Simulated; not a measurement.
## Electronic structure of BCl3···CH4 in real space

Input file:

```
crystal:
  periodic: [false, false, false]
  atoms:
    - {symbol: B, position_ang: [-0.166375, -1.979577, 0.513878]}
    - {symbol: C, position_ang: [0.132391, 1.584134, -0.411370]}
    - {symbol: Cl, position_ang: [-0.803853, -2.278788, -1.073650]}
    - {symbol: Cl, position_ang: [-1.228723, -1.501649, 1.801993]}
    - {symbol: H, position_ang: [0.936214, 0.916438, -0.101448]}
    - {symbol: Cl, position_ang: [1.534851, -2.165167, 0.815409]}
    - {symbol: H, position_ang: [-0.818234, 1.051670, -0.398179]}
    - {symbol: H, position_ang: [0.331451, 1.943276, -1.420511]}
    - {symbol: H, position_ang: [0.082378, 2.429662, 0.273878]}
basis:
  gaussian: {orbitals: def2-TZVPP}
hamiltonian: {xc: pbe0, dispersion: d4}
output: {orbitals: {seedname: orbitals}}
```

Run with:

```sh
dft run in.yaml --threads 4 --pin off --events-out ev --progress --plain --max-ram 9574MiB
```

The product side of a reaction path; geometry: PBE0-D4/def2-TZVP.

These are results of RKS PBE0-D4/def2-TZVPP, not measurements.

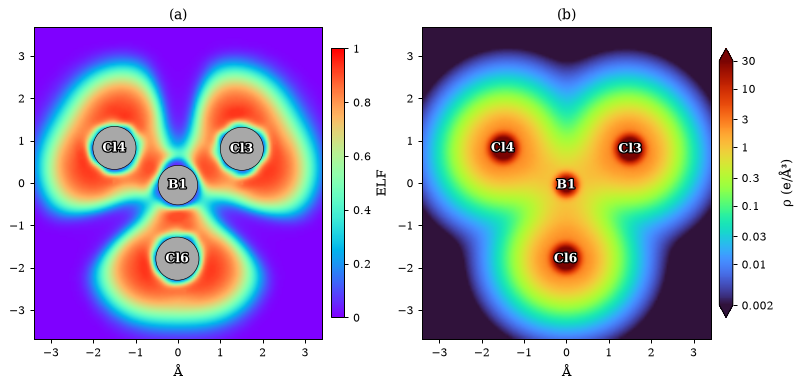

Figure 1. (a) ELF; (b) electron density on the plane of atoms Cl3, B1 and Cl4. Grey discs cover the atomic cores in the ELF map.

> Describe what can be read from this map.

The section cuts through B and Cl sites. B–Cl (1.74 Å): the density is about 1.4 e/Å³ at the midpoint; the ELF peaks at about 0.90 between the atoms, as expected for a polar covalent bond. The ELF also peaks beside Cl6, Cl3 and Cl4, away from the bonds: lone-pair regions.

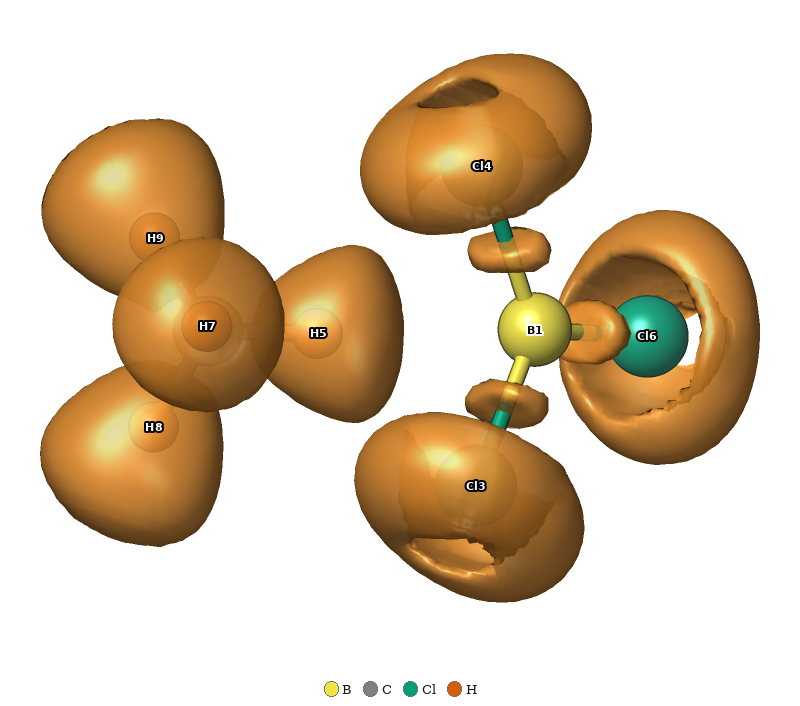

Figure 2. Isosurface of the ELF at 0.85 (orange), seen at a tilt. Only the valence region is drawn (cores and ρ < 0.01 e/Å³ removed).

> Where are the electrons localised?

The surface consists of three regions between bonded B–Cl atoms (shared pairs), four regions around hydrogen nuclei and three rings or bowls of non-bonding electrons around Cl.


C2···B1 (3.69 Å): the ELF dips to about 0 between them; a non-bonded, intermolecular contact.

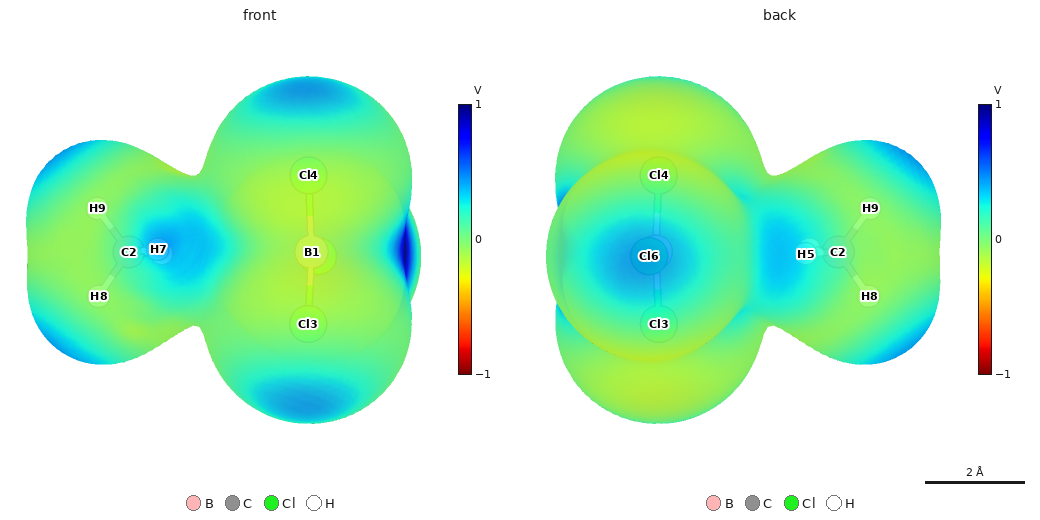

Figure 3. The molecular electrostatic potential painted on the density surface at 0.001 e/bohr³, seen from the front and from behind; red is negative and blue positive.

> Describe the electrostatic potential map.

The most negative region (about −0.2 V) lies over Cl3, Cl4 and Cl6, the most positive (about +0.9 V) over B1. Cl3 shows a σ-hole: about +0.4 V at the tip opposite its bond, against about −0.1 V on its flanks. Cl4 shows a σ-hole: about +0.4 V at the tip opposite its bond, against about −0.1 V on its flanks. Cl6 shows a σ-hole: about +0.4 V at the tip opposite its bond, against about 0.0 V on its flanks.

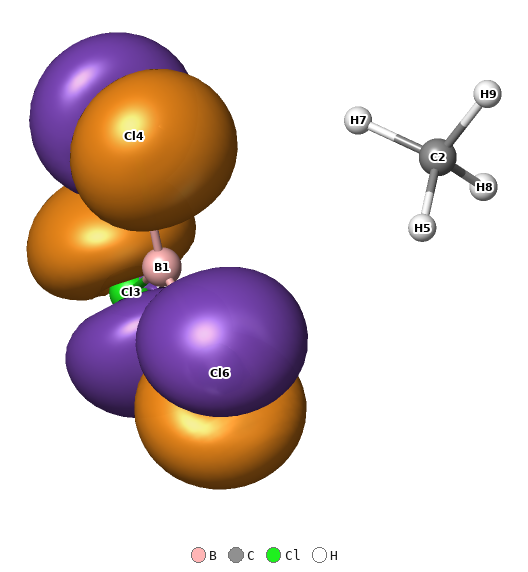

Figure 4. One frontier orbital at ±0.1 Å⁻³ᐟ² (orange and purple are the two phases), seen at an oblique angle.

> Which orbital is it: HOMO or LUMO?

The HOMO, at −9.08 eV. Its weight (Hirshfeld) is mainly on Cl6 (about 30 %), Cl4 (about 30 %) and Cl3 (about 30 %); largely a combination of lone pairs on Cl6, Cl4 and Cl3.

Timing: the PBE0-D4/def2-TZVPP run behind this (9 atoms in its input) took 2.2 s on 4 threads of Intel Xeon Platinum 8488C. The host was shared, so the time is rough. The program was a development build.
